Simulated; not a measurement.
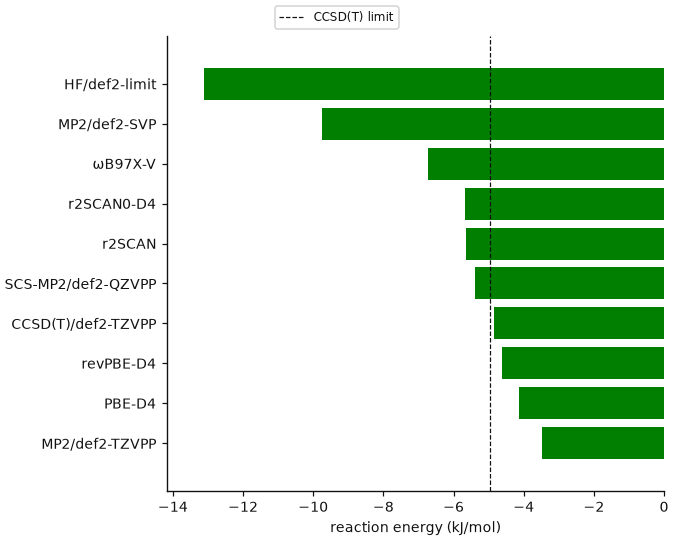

Electronic reaction energy of SiH₃S₂F (F[SiH2]SS) + CH₅BS (BCS) → CH₆BFSSi (BCS[SiH2]F) + H₂S₂ (SS) (SMILES in brackets) at several levels (functionals in def2-TZVPP unless a basis is named), isolated molecules at PBE0-D4 triple-zeta geometries, minima by their frequencies, no zero-point or thermal terms. The line is frozen-core CCSD(T) at the basis limit (MP2 extrapolated from triple and quadruple zeta, plus CCSD(T) less MP2 in a smaller set). No dispersion term is added to r2SCAN. The distance of MP2/def2-SVP, SCS-MP2/def2-QZVPP, CCSD(T)/def2-TZVPP and MP2/def2-TZVPP to the limit includes basis error.

> Which level comes closest to the line (CCSD(T) limit), and which misses most?

Closest CCSD(T)/def2-TZVPP (−4.9 kJ/mol), against −5.0 kJ/mol; farthest HF/def2-limit (−13.1 kJ/mol).

> Give the values.

```tsv
level	kJ/mol	less CCSD(T) limit
HF/def2-limit	−13.1	−8.2
MP2/def2-SVP	−9.8	−4.8
ωB97X-V	−6.7	−1.8
r2SCAN0-D4	−5.7	−0.7
r2SCAN	−5.6	−0.7
SCS-MP2/def2-QZVPP	−5.4	−0.4
CCSD(T)/def2-TZVPP	−4.9	0.1
revPBE-D4	−4.6	0.3
PBE-D4	−4.1	0.8
MP2/def2-TZVPP	−3.5	1.5
CCSD(T) limit	−5.0	0.0
```

Known limits of this run: one conformer of each flexible molecule.
